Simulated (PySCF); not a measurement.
# C₈H₆O₂: a tour of settings, part 2 of 2

PySCF 2.14.0. Atoms count from 0. Earlier steps stand in the parts before.

## Step 5: Nuclear shieldings: WP04/pcSseg-1

Job settings and geometry (Å):

```
{"job": {"kind": "nmr", "xc": "WP04", "basis": "pcSseg-1", "pop": false, "scf": {"aux": "def2-universal-jkfit", "damp": 0.3}}, "charge": 0, "multiplicity": 1}
C     -2.710610     0.967000     0.256322
C     -1.920128     0.067323    -0.326893
C     -0.485425    -0.076051    -0.160778
C      0.169366    -1.056623    -0.839586
C      1.576514    -1.282796    -0.744465
C      2.369253    -0.526538     0.037432
C      1.818433     0.565766     0.825889
O      2.487227     1.278914     1.542262
C      0.292854     0.817092     0.731006
O     -0.177311     1.719201     1.383531
H     -2.334147     1.707250     0.938926
H     -3.769454     0.979430     0.058031
H     -2.355554    -0.656722    -1.007732
H     -0.395480    -1.709528    -1.491697
H      1.993647    -2.091788    -1.327450
H      3.433215    -0.692986     0.113790
```

Level: GIAO WP04/pcSseg-1 NMR shielding, non-relativistic, gas phase.

What it wrote:

```text
damping 0.30 in the first 6 cycles
final grid: 144312 points
cycle   1  E = -468.7138109700  dE =  1.873e+00  |g| = 1.518e+00  |ddm| = 4.226e+00
cycle   2  E = -468.0801230524  dE =  6.337e-01  |g| = 2.340e+00  |ddm| = 3.364e+00
cycle   3  E = -467.4482063633  dE =  6.319e-01  |g| = 2.915e+00  |ddm| = 4.206e+00
cycle   4  E = -462.5125884453  dE =  4.936e+00  |g| = 5.017e+00  |ddm| = 7.344e+00
cycle   5  E = -449.6443598070  dE =  1.287e+01  |g| = 7.891e+00  |ddm| = 3.039e+01
cycle   6  E = -307.1562243947  dE =  1.425e+02  |g| = 1.912e+01  |ddm| = 4.337e+01
cycle   7  E = -191.5920160202  dE =  1.156e+02  |g| = 2.461e+01  |ddm| = 5.116e+01
cycle   8  E = -388.3142698212  dE = -1.967e+02  |g| = 1.145e+01  |ddm| = 5.577e+01
cycle   9  E = -410.7023003790  dE = -2.239e+01  |g| = 1.149e+01  |ddm| = 5.180e+01
cycle  10  E = -453.7744239070  dE = -4.307e+01  |g| = 6.944e+00  |ddm| = 3.166e+01
cycle  11  E = -450.3840675965  dE =  3.390e+00  |g| = 7.208e+00  |ddm| = 2.774e+01
cycle  12  E = -466.4128084463  dE = -1.603e+01  |g| = 2.868e+00  |ddm| = 1.324e+01
cycle  13  E = -467.0276628924  dE = -6.149e-01  |g| = 2.493e+00  |ddm| = 4.397e+00
cycle  14  E = -467.6913358172  dE = -6.637e-01  |g| = 1.968e+00  |ddm| = 3.328e+00
cycle  15  E = -468.9994090489  dE = -1.308e+00  |g| = 7.128e-01  |ddm| = 2.367e+00
cycle  16  E = -469.1061334586  dE = -1.067e-01  |g| = 4.926e-01  |ddm| = 8.861e-01
cycle  17  E = -469.1368813581  dE = -3.075e-02  |g| = 2.716e-01  |ddm| = 5.389e-01
cycle  18  E = -469.1522249853  dE = -1.534e-02  |g| = 1.046e-01  |ddm| = 2.948e-01
cycle  19  E = -469.1540951874  dE = -1.870e-03  |g| = 4.389e-02  |ddm| = 1.006e-01
cycle  20  E = -469.1545391375  dE = -4.440e-04  |g| = 2.125e-02  |ddm| = 5.748e-02
cycle  21  E = -469.1546018544  dE = -6.272e-05  |g| = 1.195e-02  |ddm| = 2.230e-02
cycle  22  E = -469.1546305424  dE = -2.869e-05  |g| = 4.164e-03  |ddm| = 1.058e-02
cycle  23  E = -469.1546355036  dE = -4.961e-06  |g| = 1.137e-03  |ddm| = 4.970e-03
cycle  24  E = -469.1546357584  dE = -2.548e-07  |g| = 4.956e-04  |ddm| = 1.091e-03
cycle  25  E = -469.1546358187  dE = -6.036e-08  |g| = 8.766e-05  |ddm| = 5.155e-04
cycle  26  E = -469.1546358197  dE = -1.035e-09  |g| = 7.382e-05  |ddm| = 1.705e-04
cycle  27  E = -469.1546358209  dE = -1.116e-09  |g| = 2.288e-05  |ddm| = 7.296e-05
cycle  28  E = -469.1546358210  dE = -1.116e-10  |g| = 1.150e-05  |ddm| = 2.855e-05
converged SCF energy = -469.1546358210

GIAO shielding tensors (ppm)
atom      isotropic    diamagn.    paramagn.     s11        s22        s33       span
  0 C       38.056     254.596    -216.540    -72.182     26.746    159.605    231.788
  1 C       36.638     250.949    -214.311    -73.698     52.193    131.419    205.116
  2 C       33.292     262.578    -229.286    -60.421     21.289    139.007    199.427
  3 C       33.790     254.301    -220.511    -74.593     38.584    137.379    211.972
  4 C       29.645     255.383    -225.738    -96.765     35.152    150.548    247.313
  5 C       42.702     255.904    -213.202    -47.985     46.498    129.593    177.577
  6 C       -9.811     252.683    -262.494   -113.079     -1.994     85.641    198.720
  7 O     -408.045     399.073    -807.118  -1167.522   -425.095    368.482   1536.004
  8 C       -9.277     248.430    -257.707   -107.648      0.555     79.261    186.910
  9 O     -378.458     402.969    -781.427  -1109.097   -410.725    384.448   1493.546
 10 H       24.523      32.868      -8.345     21.098     23.661     28.811      7.713
 11 H       26.182      27.228      -1.046     23.812     25.743     28.989      5.176
 12 H       25.936      32.313      -6.377     23.965     24.085     29.759      5.794
 13 H       25.718      33.974      -8.256     22.904     24.737     29.513      6.609
 14 H       25.285      29.782      -4.498     22.973     24.835     28.045      5.072
 15 H       26.114      29.039      -2.925     24.583     24.870     28.889      4.306
```

Run time: 47 s. Hardware: 1 thread of Arm Neoverse V2, shared host; peak memory 0.91 GiB.

In short: δ C6 184.9, C8 184.4, C4 145.5, C2 141.8, H10 7.47, H14 6.71 ppm.

## Step 6: Excited states and response: BP86/def2-SVPD in water

Settings changed since step 5:

```diff
@@ -1,2 +1,2 @@
-{"job": {"kind": "nmr", "xc": "WP04", "basis": "pcSseg-1", "pop": false, "scf": {"aux": "def2-universal-jkfit", "damp": 0.3}}, "charge": 0, "multiplicity": 1}
+{"job": {"kind": "uv", "xc": "BP86", "basis": "def2-SVPD", "solvent": "water", "nstates": 12, "ntriplets": 5, "tda": false, "scf": {"level_shift": 0.2, "aux": "def2-universal-jkfit"}}, "charge": 0, "multiplicity": 1}
 C     -2.710610     0.967000     0.256322
```

Method: TDDFT BP86/def2-SVPD, vertical, IEF-PCM water (non-equilibrium linear response), core orbitals frozen in the response.

What it wrote:

```text
final grid: 144312 points
cycle   1  E = -458.2702828599  dE =  1.582e+00  |g| = 1.141e+00  |ddm| = 1.157e+01
cycle   2  E = -457.6524356876  dE =  6.178e-01  |g| = 2.209e+00  |ddm| = 6.127e+00
cycle   3  E = -458.4604575951  dE = -8.080e-01  |g| = 6.294e-01  |ddm| = 3.343e+00
cycle   4  E = -458.5390381595  dE = -7.858e-02  |g| = 1.560e-01  |ddm| = 1.070e+00
cycle   5  E = -458.5451379232  dE = -6.100e-03  |g| = 2.232e-02  |ddm| = 3.106e-01
cycle   6  E = -458.5453441040  dE = -2.062e-04  |g| = 1.342e-02  |ddm| = 1.031e-01
cycle   7  E = -458.5453792768  dE = -3.517e-05  |g| = 7.894e-03  |ddm| = 4.453e-02
cycle   8  E = -458.5453905923  dE = -1.132e-05  |g| = 3.040e-03  |ddm| = 2.204e-02
cycle   9  E = -458.5453925904  dE = -1.998e-06  |g| = 6.719e-04  |ddm| = 9.184e-03
cycle  10  E = -458.5453927540  dE = -1.636e-07  |g| = 2.085e-04  |ddm| = 2.877e-03
cycle  11  E = -458.5453927884  dE = -3.441e-08  |g| = 8.077e-05  |ddm| = 1.075e-03
cycle  12  E = -458.5453928001  dE = -1.169e-08  |g| = 5.475e-05  |ddm| = 4.061e-04
cycle  13  E = -458.5453928057  dE = -5.591e-09  |g| = 3.732e-05  |ddm| = 2.708e-04
cycle  14  E = -458.5453928085  dE = -2.821e-09  |g| = 2.528e-05  |ddm| = 1.772e-04
cycle  15  E = -458.5453928100  dE = -1.475e-09  |g| = 1.675e-05  |ddm| = 1.155e-04
cycle  16  E = -458.5453928108  dE = -7.763e-10  |g| = 1.447e-05  |ddm| = 7.275e-05
level shift removed, Fock matrix diagonalised once more
converged SCF energy = -458.5453928108

Static polarisability (au): isotropic 166.064, principal 78.195 168.327 251.669

Singlet excitations
state   eV       nm        f      main configurations
  1   1.4315    866.1   0.00003   H->L 1.00
  2   1.7122    724.1   0.04698   H-1->L 0.97
  3   2.6263    472.1   0.00000   H-2->L 1.00
  4   3.3664    368.3   0.00840   H-3->L 0.95
  5   4.0251    308.0   0.00003   H->L+1 0.99
  6   4.2946    288.7   0.00000   H-4->L 0.99
  7   4.6705    265.5   0.02132   H-5->L 0.64, H-1->L+2 0.32
  8   4.8085    257.8   0.00003   H-6->L 1.00
  9   4.8463    255.8   0.54708   H-1->L+1 0.90
 10   4.8789    254.1   0.00001   H->L+2 0.99
 11   5.1929    238.8   0.00001   H-2->L+1 0.58, H-7->L 0.41
 12   5.2195    237.5   0.00000   H-7->L 0.58, H-2->L+1 0.41

Triplet excitations (Tamm-Dancoff, eV): 1.0695 1.0870 2.2643 2.7706 3.5133
```

Wall time 59 s (1 thread of Arm Neoverse V2, shared host); peak memory 0.87 GiB.

The orbitals next to the gap, with their largest atomic shares:

```
orbital     eV                      atoms
 HOMO−3  -7.78  C1 23 %, C0 15 %, C4 15 %
 HOMO−2  -7.26   O7 42 %, O9 32 %, C6 6 %
 HOMO−1  -6.10  C0 21 %, C5 15 %, C1 14 %
   HOMO  -6.06  O9 29 %, O7 27 %, C6 12 %
   LUMO  -4.77  O7 18 %, O9 17 %, C8 14 %
 LUMO+1  -2.10  C0 22 %, C1 14 %, C5 11 %
 LUMO+2  -1.24  C4 20 %, C3 18 %, C8 15 %
```

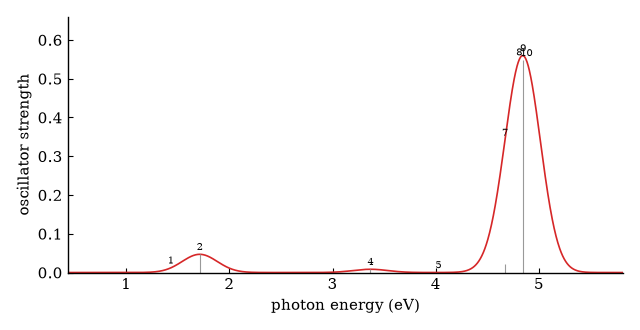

Absorption spectrum from the 12 singlet states computed; above the last one it falls off for lack of states. Lines are broadened to a width of 0.40 eV (Gaussian).

Further results of this job:

```
           property  computed
  dipole moment (D)      7.53
polarisability (Å³)     24.61
 HOMO–LUMO gap (eV)      1.29
      −ε(HOMO) (eV)      6.06
```

## Step 7: Side by side: NMR shifts

Shifts (ppm) of some atoms, chosen among heavy atoms and hydrogens apart, with basis size and wall time:

```
            run     C8     C2     C5   H12   H11     O7     O9  functions  time
revPBE/pcSseg-1  180.1  132.6  126.2  6.42  6.10  783.6  737.6        200  55 s
  WP04/pcSseg-1  184.4  141.8  132.4  6.06  5.82  727.3  697.8        200  47 s
```

## Step 8: What came out

What follows sums up all 2 parts.

| quantity | value |
| --- | --- |
| 13C shifts against TMS (revPBE/pcSseg-1) | 181.5, 180.1, 141.7, 138.7, 138.2, 136.4, 132.6, 126.2 ppm |
| 1H shifts against TMS (revPBE/pcSseg-1) | 7.70, 6.96, 6.42, 6.39, 6.10, 5.68 ppm |
| 17O shifts against H2O (revPBE/pcSseg-1) | 783.6, 737.6 ppm |
| surface potential, least and greatest | -1.83 V and 1.36 V |
| lowest singlet (BP86/def2-SVPD) | 1.43 eV (866 nm), f = 0.000 |
| brightest single state of those computed | state 9, 4.85 eV, f = 0.547 |
| lowest triplet | 1.07 eV |
| range of the shift of O7 | 727.3 to 783.6 ppm |
| property runs in this session | 5, of which 1 failed and 1 gave unsound results |

What this shows: Single values in the summary come from the first run of each kind that ended normally (revPBE/pcSseg-1; BP86/def2-SVPD), which need not be the best level. At revPBE/pcSseg-1, counted by nearest atom on the grid, the HOMO lies on O7, O9 about 32 % each; C6, C8 about 8 % each, the LUMO on O7, O9 about 17 % each; C6, C8 about 12 % each. The first singlet state (HOMO→LUMO 1.00) lies at 1.43 eV and is dark; of the 12 states computed, the strongest absorption comes from state 9 at 4.85 eV. State 2 absorbs in the visible (724 nm). The lowest triplet lies 0.36 eV below the lowest singlet (triplets in Tamm-Dancoff, singlets in full TDDFT). In ppm, O7 moves most: its shift spreads over 56.3 ppm, from 727.3 (WP04/pcSseg-1) to 783.6 (revPBE/pcSseg-1).
